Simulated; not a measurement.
## (AgCl)3(AgBr)1 [001] superlattice, started as rocksalt type: phonons and vibrational spectra

Task: relax (AgCl)3(AgBr)1 [001] superlattice, started as rocksalt type, then find its harmonic phonons.

Calculated with an electronic-structure code; DFT PBEsol, scalar-relativistic, plane waves, PAW.

The structure was built from a prototype and need not be the compound's stable phase.

## 1. Starting point

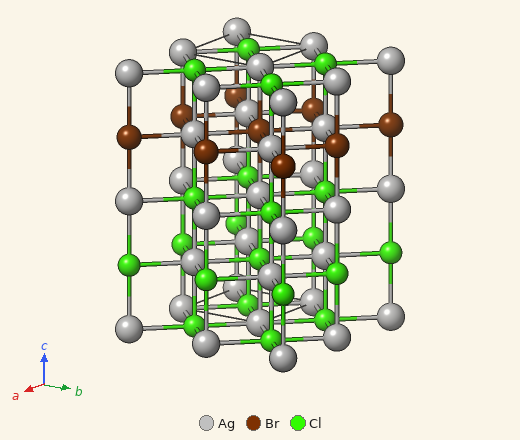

The starting structure, seen from a free direction (silver light grey, bromine brown, chlorine green). 2×2×1 cells are drawn. Some periodic images of atoms are drawn too.

## 2. Relaxation

Harmonic phonons are second derivatives at a point where the forces vanish, and they are wanted at zero stress, so atoms and cell are relaxed first.

input.yaml

```yaml
crystal:
  lattice:
    - [2.8025, 2.8025, 0.0]
    - [-2.8025, 2.8025, 0.0]
    - [0.0, 0.0, 11.21]
  atoms:
    - { symbol: Ag, position: [0.0, 0.0, 0.0] }
    - { symbol: Ag, position: [0.5, 0.5, 0.25] }
    - { symbol: Ag, position: [0.0, 0.0, 0.5] }
    - { symbol: Ag, position: [0.5, 0.5, 0.75] }
    - { symbol: Br, position: [0.0, 0.0, 0.75] }
    - { symbol: Cl, position: [0.5, 0.5, 0.0] }
    - { symbol: Cl, position: [0.0, 0.0, 0.25] }
    - { symbol: Cl, position: [0.5, 0.5, 0.5] }
kpoints:
  mp_grid: { grid: [8, 8, 4] }
hamiltonian:
  xc: pbesol
scf:
  occupations: { method: gaussian, width: 0.02 }
output:
  forces: true
  stress: true
  eigenvalues: true
  write_density: true
  write_potential: true
  elf: true
  volumetric_format: npy
relax:
  adjacent_minimum: "off"
  f_tol: 0.005
  max_steps: 80
  cell: { stress_tol: 0.05 }
```

On the command line:

```sh
$ dft run input.yaml --threads 4 --pin off --max-ram 14336MiB --backend cpu --events-out ev --progress --plain --runs-dir out
```

Numbers of over 12 decimals in the logs are rounded to 6 here.

Log:

```text
Engine: dft, aarch64-unknown-linux-gnu
Pseudopotentials: kind: paw
Pseudopotential: Ag, paw, valence charge 19, recommended cutoff 420 eV (normal), Ag.paw
Pseudopotential: Br, paw, valence charge 7, recommended cutoff 420 eV (normal), Br.paw
Pseudopotential: Cl, paw, valence charge 7, recommended cutoff 420 eV (normal), Cl.paw
Functional definition: PBEsol
  exchange = pbesol_x
  correlation = pbesol_c
Crystal: 8 atoms, lattice volume = 176.087 Å³
Basis set: ecut = 420 eV, 3413 PW (Γ), exchange–correlation on 54×54×150 points (8 copies of the dense FFT grid, shifted against one another)
Bands: 63, of which v1, the nominal top of the filled ones, is band 52 counted from 1 (51 counted from 0)
Symmetry: 16 space group operations
Space group: P4/mmm (ITA 123), of the structure as read, at distance tolerance 5.6e-5 Å
k-points: 45 of 256
Non-local potential: Ag, projectors of the file, l = 0: 3, l = 1: 2, l = 2: 2, l = 3: 1
Non-local potential: Br, projectors of the file, l = 0: 2, l = 1: 2, l = 2: 2
Non-local potential: Cl, projectors of the file, l = 0: 2, l = 1: 2, l = 2: 2
PAW form: soft (Blöchl's): semilocal exchange-correlation on the pseudo side does not see the compensation charge
PAW frozen core: Ag, regenerated for the run's functional, and the local potential with it (the file was generated under x = pbe(κ = 0.804, μ = 0.219515), c = pbe(β = 0.066725))
PAW frozen core: Br, regenerated for the run's functional, and the local potential with it (the file was generated under x = pbe(κ = 0.804, μ = 0.219515), c = pbe(β = 0.066725))
PAW frozen core: Cl, regenerated for the run's functional, and the local potential with it (the file was generated under x = pbe(κ = 0.804, μ = 0.219515), c = pbe(β = 0.066725))
PAW one-centre angular grid: Ag, 590 points (default); XC on 64 Gauss nodes
PAW one-centre angular grid: Br, 110 points (default); XC on 64 Gauss nodes
PAW one-centre angular grid: Cl, 110 points (default); XC on 64 Gauss nodes
Initial density: superposition of atomic densities (neutral atoms: chi_scale 0, normalization atom), corrected by the library's trained network
Initial wavefunctions: pseudopotential atomic-orbital guess
Functional: x = pbesol(κ = 0.804, μ = 0.123457), c = pbesol(β = 0.046)
SCF iter   1: F=—  HF=-36010.572944 eV  |F-HF|=—  |Δ(HF+E_count)|=         —  Δρ=7.00e-3  dr2=9.46e-2  ethr=1.77e-3  ⟨swp⟩=6.4  Hψ=10433  notcnv=0  defer=7
preconditioner: auto → Resta (q_TF=auto, 2.499 Å⁻¹)  ε∞=6.9  [insulator: Δε(μ)=0.358 eV  Ē_g=9.752 eV  σ=0.020 eV  W_gap=1.00  n_scr=48 (ndim 8)  ℏωp=23.7 eV  f_vac=0.031  D(μ)=0.00/eV (n_scr^D=0)  ε∞_Penn≈6.9]
SCF iter   2: F=—  HF=-36010.548412 eV  |F-HF|=—  |Δ(HF+E_count)|=   2.45e-2  Δρ=2.43e-3  dr2=1.33e-2  ethr=9.10e-5  ⟨swp⟩=2.0  Hψ=4804  notcnv=0  defer=277
SCF iter   3: F=—  HF=-36010.544984 eV  |F-HF|=—  |Δ(HF+E_count)|=   3.43e-3  Δρ=8.27e-4  dr2=1.28e-3  ethr=1.28e-5  ⟨swp⟩=2.0  Hψ=4209  notcnv=0  defer=277
SCF iter   4: F=—  HF=-36010.544949 eV  |F-HF|=—  |Δ(HF+E_count)|=   3.54e-5  Δρ=2.76e-4  dr2=1.23e-4  ethr=1.23e-6  ⟨swp⟩=2.6  Hψ=4083  notcnv=0  defer=277
SCF iter   5: F=—  HF=-36010.545021 eV  |F-HF|=—  |Δ(HF+E_count)|=   7.23e-5  Δρ=5.95e-5  dr2=6.50e-6  ethr=1.18e-7  ⟨swp⟩=2.4  Hψ=3810  notcnv=0  defer=277
SCF iter   6: F=—  HF=-36010.545102 eV  |F-HF|=—  |Δ(HF+E_count)|=   8.12e-5  Δρ=1.44e-5  dr2=3.63e-7  ethr=6.25e-9  ⟨swp⟩=2.0  Hψ=4143  notcnv=0  defer=277
SCF iter   7: F=-36010.545103 eV  HF=-36010.545103 eV  |F-HF|=1.67e-8  |Δ(HF+E_count)|=   4.60e-7  Δρ=6.13e-6  dr2=5.33e-8  ethr=9.62e-11  ⟨swp⟩=14.6  Hψ=22680  notcnv=0
SCF 1 converged in 7 iterations: F = -36010.545103 eV  dr2 = 5.33e-8
  greatest PAW one-centre occupation: 1.001 electrons in one spin orbital (limit 2), on the Ag atom at site 3 (counted from 0), in its partial waves of l = 0
relax step   1: F+E_penalty+E_count = -36010.54510265 eV  Δ(F+E_penalty+E_count) = +0.000e0 eV  max|allowed force component| = 1.468e-1 eV/Å  Δτ_max = 0.0000 Å  P = -2.440 GPa  Ω = 176.087 Å³  (7 SCF iters, dr2 threshold 1.00e-7 eV, accepted)
Crystal: 8 atoms, lattice volume = 163.516 Å³
Basis set: ecut = 420 eV, 3245 PW (Γ), exchange–correlation on 54×54×150 points (8 copies of the dense FFT grid, shifted against one another)
Initial density: handed on by an earlier stage of this run
Initial wavefunctions: those handed on with the density
iter 1 solved again at ethr=1.67e-5 eV; its pass at ethr=3.10e-3 eV (dr2=1.74e-2 eV) is discarded
SCF iter   1: F=—  HF=-36010.629327 eV  |F-HF|=—  |Δ(HF+E_count)|=         —  Δρ=3.27e-3  dr2=1.72e-2  ethr=1.67e-5  ⟨swp⟩=3.1  Hψ=14166  notcnv=0
preconditioner: auto → Resta (q_TF=auto, 2.530 Å⁻¹)  ε∞=6.9  [insulator: Δε(μ)=0.413 eV  Ē_g=10.166 eV  σ=0.020 eV  W_gap=1.00  n_scr=48 (ndim 8)  ℏωp=24.6 eV  f_vac=0.013  D(μ)=0.00/eV (n_scr^D=0)  ε∞_Penn≈6.9]
SCF iter   2: F=—  HF=-36010.624360 eV  |F-HF|=—  |Δ(HF+E_count)|=   4.97e-3  Δρ=1.71e-3  dr2=3.81e-3  ethr=1.65e-5  ⟨swp⟩=2.5  Hψ=4402  notcnv=0
SCF iter   3: F=—  HF=-36010.623160 eV  |F-HF|=—  |Δ(HF+E_count)|=   1.20e-3  Δρ=3.58e-4  dr2=2.13e-4  ethr=3.66e-6  ⟨swp⟩=2.1  Hψ=4307  notcnv=0
SCF iter   4: F=—  HF=-36010.623146 eV  |F-HF|=—  |Δ(HF+E_count)|=   1.42e-5  Δρ=1.65e-4  dr2=3.51e-5  ethr=2.05e-7  ⟨swp⟩=2.0  Hψ=4224  notcnv=0
SCF iter   5: F=—  HF=-36010.623145 eV  |F-HF|=—  |Δ(HF+E_count)|=   5.56e-7  Δρ=3.88e-5  dr2=2.54e-6  ethr=3.37e-8  ⟨swp⟩=2.0  Hψ=4835  notcnv=0
SCF iter   6: F=-36010.623146 eV  HF=-36010.623146 eV  |F-HF|=3.92e-8  |Δ(HF+E_count)|=   1.16e-6  Δρ=9.90e-6  dr2=2.41e-7  ethr=7.69e-10  ⟨swp⟩=11.4  Hψ=21835  notcnv=0
SCF 2 converged in 6 iterations: F = -36010.623146 eV  dr2 = 2.41e-7
relax step   2: F+E_penalty+E_count = -36010.62314643 eV  Δ(F+E_penalty+E_count) = -7.804e-2 eV  max|allowed force component| = 3.676e-2 eV/Å  Δτ_max = 0.0557 Å  P = +1.333 GPa  Ω = 163.516 Å³  energy of the carried Pulay correction = +1.918e-3 eV  (6 SCF iters, dr2 threshold 8.00e-7 eV, accepted)
Crystal: 8 atoms, lattice volume = 167.525 Å³
Basis set: ecut = 420 eV, 3325 PW (Γ), exchange–correlation on 54×54×150 points (8 copies of the dense FFT grid, shifted against one another)
iter 1 solved again at ethr=1.10e-6 eV; its pass at ethr=3.10e-3 eV (dr2=1.14e-3 eV) is discarded
SCF iter   1: F=—  HF=-36010.638220 eV  |F-HF|=—  |Δ(HF+E_count)|=         —  Δρ=5.62e-4  dr2=1.13e-3  ethr=1.10e-6  ⟨swp⟩=3.0  Hψ=14577  notcnv=0
preconditioner: auto → Resta (q_TF=auto, 2.520 Å⁻¹)  ε∞=6.9  [insulator: Δε(μ)=0.390 eV  Ē_g=10.038 eV  σ=0.020 eV  W_gap=1.00  n_scr=48 (ndim 8)  ℏωp=24.3 eV  f_vac=0.020  D(μ)=0.00/eV (n_scr^D=0)  ε∞_Penn≈6.9]
SCF iter   2: F=—  HF=-36010.637956 eV  |F-HF|=—  |Δ(HF+E_count)|=   2.65e-4  Δρ=3.31e-4  dr2=3.11e-4  ethr=1.08e-6  ⟨swp⟩=1.1  Hψ=2847  notcnv=0
SCF iter   3: F=—  HF=-36010.637893 eV  |F-HF|=—  |Δ(HF+E_count)|=   6.32e-5  Δρ=7.62e-5  dr2=1.58e-5  ethr=2.99e-7  ⟨swp⟩=2.3  Hψ=4051  notcnv=0
SCF iter   4: F=—  HF=-36010.637891 eV  |F-HF|=—  |Δ(HF+E_count)|=   1.61e-6  Δρ=3.76e-5  dr2=2.29e-6  ethr=1.52e-8  ⟨swp⟩=2.1  Hψ=4140  notcnv=0
SCF iter   5: F=-36010.637891 eV  HF=-36010.637891 eV  |F-HF|=4.32e-9  |Δ(HF+E_count)|=   1.64e-8  Δρ=1.13e-5  dr2=2.41e-7  ethr=7.69e-10  ⟨swp⟩=11.8  Hψ=21811  notcnv=0
SCF 3 converged in 5 iterations: F = -36010.637891 eV  dr2 = 2.41e-7
relax step   3: F+E_penalty+E_count = -36010.63789090 eV  Δ(F+E_penalty+E_count) = -1.474e-2 eV  max|allowed force component| = 3.898e-2 eV/Å  Δτ_max = 0.0003 Å  P = -0.083 GPa  Ω = 167.525 Å³  energy of the carried Pulay correction = +1.291e-3 eV  (5 SCF iters, dr2 threshold 8.00e-7 eV, accepted)
[...]
relax step   4: F+E_penalty+E_count = -36010.63894196 eV  Δ(F+E_penalty+E_count) = -1.051e-3 eV  max|allowed force component| = 9.041e-3 eV/Å  Δτ_max = 0.0104 Å  P = -0.005 GPa  Ω = 167.314 Å³  energy of the carried Pulay correction = +1.324e-3 eV  (5 SCF iters, dr2 threshold 1.44e-7 eV, accepted)
[...]
relax step   5: F+E_penalty+E_count = -36010.63918636 eV  Δ(F+E_penalty+E_count) = -2.444e-4 eV  max|allowed force component| = 3.545e-3 eV/Å  Δτ_max = 0.0021 Å  P = +0.022 GPa  Ω = 167.245 Å³  energy of the carried Pulay correction = +1.334e-3 eV  (5 SCF iters, dr2 threshold 2.75e-8 eV, accepted)
Initial wavefunctions: pseudopotential atomic-orbital guess (no wavefunctions were taken with the density)
iter 1 solved again at ethr=8.36e-8 eV; its pass at ethr=3.10e-3 eV (dr2=8.69e-5 eV) is discarded
SCF iter   1: F=—  HF=-36010.637609 eV  |F-HF|=—  |Δ(HF+E_count)|=         —  Δρ=9.08e-5  dr2=2.11e-6  ethr=8.36e-8  ⟨swp⟩=4.1  Hψ=19483  notcnv=0
preconditioner: auto → Resta (q_TF=auto, 2.521 Å⁻¹)  ε∞=6.9  [insulator: Δε(μ)=0.421 eV  Ē_g=10.047 eV  σ=0.020 eV  W_gap=1.00  n_scr=48 (ndim 8)  ℏωp=24.4 eV  f_vac=0.019  D(μ)=0.00/eV (n_scr^D=0)  ε∞_Penn≈6.9]
SCF iter   2: F=—  HF=-36010.637657 eV  |F-HF|=—  |Δ(HF+E_count)|=   4.80e-5  Δρ=4.40e-5  dr2=6.20e-7  ethr=2.03e-9  ⟨swp⟩=2.0  Hψ=5175  notcnv=0
SCF iter   3: F=—  HF=-36010.637658 eV  |F-HF|=—  |Δ(HF+E_count)|=   5.24e-7  Δρ=1.53e-5  dr2=7.01e-8  ethr=5.96e-10  ⟨swp⟩=2.4  Hψ=5192  notcnv=0
SCF iter   4: F=—  HF=-36010.637658 eV  |F-HF|=—  |Δ(HF+E_count)|=   6.53e-8  Δρ=7.85e-7  dr2=7.44e-10  ethr=6.74e-11  ⟨swp⟩=2.0  Hψ=4180  notcnv=0
SCF iter   5: F=—  HF=-36010.637658 eV  |F-HF|=—  |Δ(HF+E_count)|=  4.58e-10  Δρ=2.80e-7  dr2=1.20e-10  ethr=1.00e-12  ⟨swp⟩=7.4  Hψ=15082  notcnv=0
SCF iter   6: F=-36010.637658 eV  HF=-36010.637658 eV  |F-HF|=0.00e0  |Δ(HF+E_count)|=  2.91e-11  Δρ=8.59e-8  dr2=2.17e-11  ethr=1.00e-12  ⟨swp⟩=6.0  Hψ=12961  notcnv=0
SCF 6 converged in 6 iterations: F = -36010.637658 eV  dr2 = 2.17e-11
relax step   6: F+E_penalty+E_count = -36010.63765794 eV  Δ(F+E_penalty+E_count) = +1.528e-3 eV  max|allowed force component| = 3.519e-3 eV/Å  Δτ_max = 0.0000 Å  P = +0.028 GPa  Ω = 167.245 Å³  stress off target by 4.28e-2 GPa  SCF on the basis re-selected at this cell (its energy is not comparable with the rows above)  (6 SCF iters)
basis re-selected at this cell: Δ(F+E_penalty+E_count) = +1.528e-3 eV, ΔP = +0.006 GPa vs the last step (what re-selecting the basis moved, of the pressure what is left beyond the Pulay correction that the steps carried, after the strain that the cell walked since its last selection, with what the two solves' SCF thresholds leave and, on support functions, any second-order correction that the steps lacked; it is no m [...]
SCF converged after 6 iterations
Free energy (F): -36010.637658 eV
Harris-Foulkes:  -36010.637658 eV  (|F-HF|=0.00e0)
Internal energy: -36010.637658 eV  (E = F + TS)
E sigma→0 (E₀):  -36010.637658 eV
Fermi energy:    9.292367 eV
--- Per-component energies (eV) ---
  E_band       = -1386.170519
  E_kinetic    = 2728.670040
  E_local      = -12704.031567  (includes V_loc(G=0)·N_el)
  E_nonlocal   = 503.567808
  E_hartree    = 5574.930996
  E_xc         = -1306.198424
  E_vxc        = -1394.952352  (∫ρ·V_xc dr)
  E_paw        = -19480.247678  (= ΣΔE_a)
  E_vpaw       = -1669.288047  (= ΣTr[D̂ρ^β])
  E_aug_tail   = 0.001479  (compensation charges beyond the density's cutoff)
  E_ewald      = -11328.948835
  E_core_change = 1.618523  (= ΣΔE_core)
  E_smearing   = -0.000000  (= −TS)
  E_closure    = -0.000000  (closes the sum)
  Σ components = -36010.637658   (vs F -36010.637658, Δ=0.00e0)
--- Forces (eV/Å), atoms counted from 1 ---
  atom   1  Ag     0.00000000     0.00000000     0.00237367
  atom   2  Ag     0.00000000    -0.00000000     0.00000000
  atom   3  Ag     0.00000000     0.00000000    -0.00237367
  atom   4  Ag     0.00000000    -0.00000000     0.00000000
  atom   5  Br     0.00000000     0.00000000     0.00000000
  atom   6  Cl     0.00000000     0.00000000     0.00351867
  atom   7  Cl     0.00000000    -0.00000000     0.00000000
  atom   8  Cl     0.00000000     0.00000000    -0.00351867
  max |Σ_I F_I| component: 4.34e-19 eV/Å
--- Stress (GPa, compression-positive) ---
        0.042825      -0.000000       0.000000
        0.000000       0.042825       0.000000
        0.000000       0.000000      -0.001979
  P = ⅓ Tr σ = 0.0279 GPa (0.279 kbar)
--- Band table (eV; the first three rows and the last of 45) ---
  k-point 0: bands = [... 48 lower, 6.9550, 6.9550, 7.2826, 7.2961, 9.5027, 10.7434, 12.1456, 12.4094, ... 7 higher]
  k-point 1: bands = [... 48 lower, 6.9086, 6.9086, 7.2352, 7.2565, 9.8255, 10.8864, 11.6335, 12.0560, ... 7 higher]
  k-point 2: bands = [... 48 lower, 6.8907, 7.0678, 7.0979, 7.1924, 10.5414, 10.7597, 11.2123, 11.5569, ... 7 higher]
  k-point 44: bands = [... 48 lower, 6.8578, 7.1845, 7.2139, 7.2746, 11.1457, 11.6490, 11.8141, 11.8271, ... 7 higher]
--- Relaxed structure (5 steps of the walk, 5 accepted, 1 SCFs on fresh bases) ---
  F+E_penalty+E_count = -36010.63765794 eV   max|allowed force component| = 3.519e-3 eV/Å   (the final SCF, on the basis selected at the relaxed cell)
  cell:  # Å, volume = 167.2445 Å³
    - [2.761891, 2.761891, 0.0]
    - [-2.761891, 2.761891, 0.0]
    - [0.0, 0.0, 10.962481]
  atoms:
    - { symbol: Ag, position: [0, 0, 0.00611178] }
    - { symbol: Ag, position: [0.5, 0.5, 0.25] }
    - { symbol: Ag, position: [0, 0, 0.493888] }
    - { symbol: Ag, position: [0.5, 0.5, 0.75] }
    - { symbol: Br, position: [0, 0, 0.75] }
    - { symbol: Cl, position: [0.5, 0.5, 0.0051622] }
    - { symbol: Cl, position: [0, 0, 0.25] }
    - { symbol: Cl, position: [0.5, 0.5, 0.494838] }
```

Wall time 47 s (4 threads of Arm Neoverse V2, shared host); peak memory 0.76 GiB.

Relaxation path:

```tsv
step	energy less that of the first step (eV)	largest force component (eV/Å)	pressure (GPa)	volume (Å³)
1	0.0000	0.1468	-2.44	176.09
2	-0.0780	0.0368	1.33	163.52
3	-0.0928	0.0390	-0.08	167.52
4	-0.0938	0.0090	-0.01	167.31
5	-0.0941	0.0035	0.02	167.24
6*	-0.0926	0.0035	0.03	167.24
```

Relaxation steps marked * repeat the geometry before them on a plane-wave basis chosen anew for their cell, so energy and pressure can jump there.

Forces are held to the 16 operations that the run works with; a distortion that breaks them can't arise in this run.

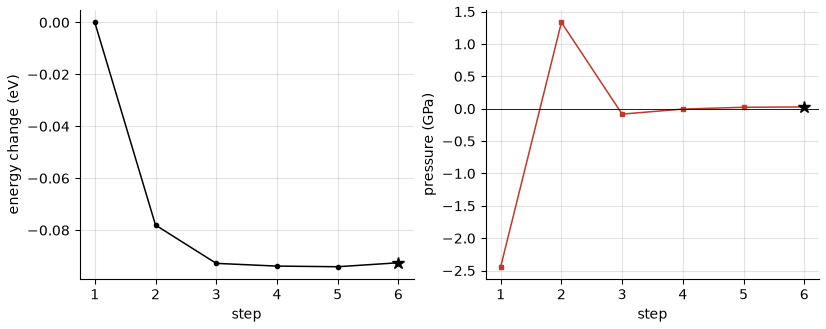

Energy and pressure along the relaxation. Stars mark steps on a basis chosen anew.

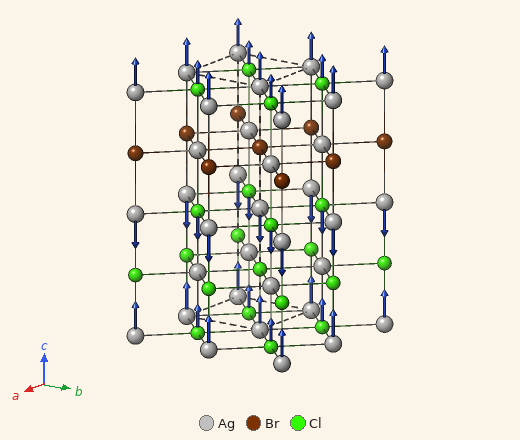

Displacements in the relaxation, exaggerated, measured against the changing cell; the longest in the cell stands for 0.07 Å. 2×2×1 cells are drawn. Some periodic images of atoms are drawn too.

```tsv
conventional cell, symmetrised	before	after	change
a (Å)	3.963	3.906	-1.4 %
b (Å)	3.963	3.906	-1.4 %
c (Å)	11.210	10.962	-2.2 %
volume (Å³/atom)	22.01	20.91	-5.0 %
```

The atoms that moved most (Å, as changes of fractional coordinates times the final cell):

```tsv
atom	dx	dy	dz	length
Ag1	0.000	0.000	0.067	0.067
Ag3	0.000	0.000	-0.067	0.067
Cl8	0.000	0.000	-0.057	0.057
Cl6	0.000	0.000	0.057	0.057
```

This step gave:

```
pressure           : 0.02789 GPa
gap on the k-mesh  : 0.4213 eV
volume per atom    : 20.91 Å³
direct gap on mesh : 2.207 eV
```

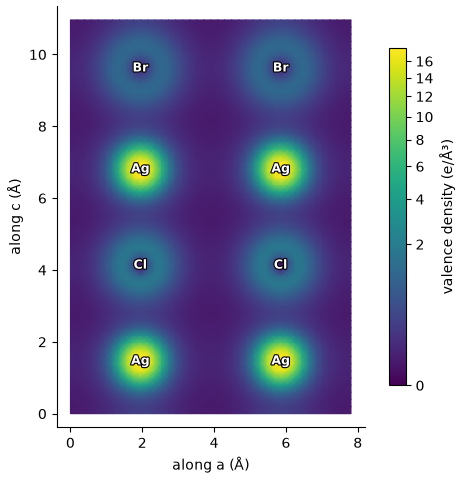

Valence density in the ac plane at fractional y = 0.000, with atoms of Ag and Br and Cl within 0.2 Å of it. It is the smooth field of the valence electrons, not physical close to the nuclei. The map starts off the cell's origin, so that atoms lie inside it. The colour scale is stretched toward low values.

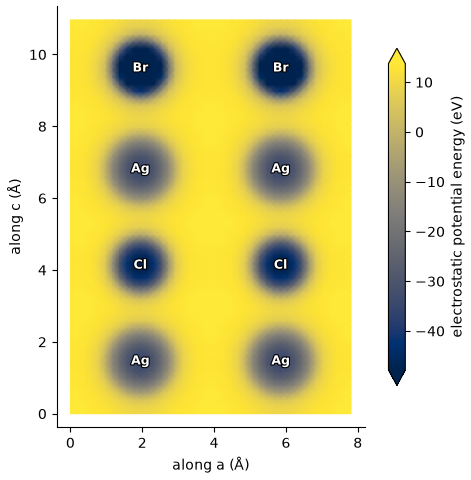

Electrostatic potential energy in the ac plane at fractional y = 0.000, with atoms of Ag and Br and Cl within 0.2 Å of it. With pseudopotentials it is smooth inside the atoms' cores, unlike the true potential. The map starts off the cell's origin, so that atoms lie inside it.

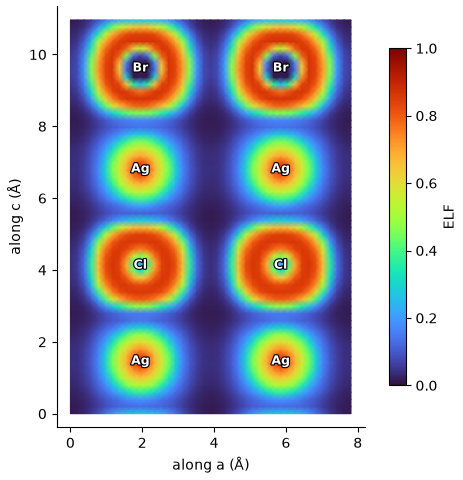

ELF in the ac plane at fractional y = 0.000, with atoms of Ag and Br and Cl within 0.2 Å of it. It is the smooth field of the valence electrons, not physical close to the nuclei. The map starts off the cell's origin, so that atoms lie inside it.

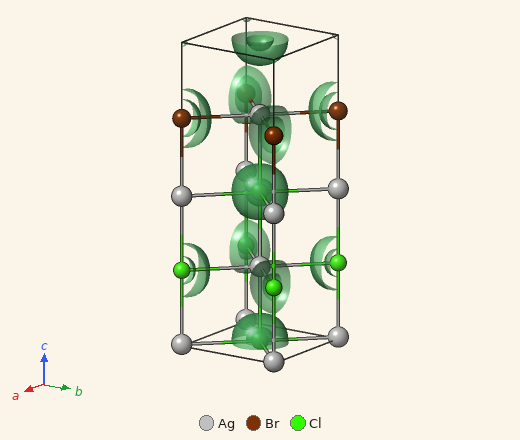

Surface of ELF = 0.79.

In this step the volume went from 22.01 to 20.91 Å³/atom.

[end of part 1 of 3]

[Logs are printed without paths, hosts, clocks, repeated set-up lines and the standing remarks that a program may print on its own settings, such as how far it seeks lower states.]

[Hosts, paths, dates, database ids (printed as entryN), source tags and the programs' standing remarks are cut or masked in the printed files.]
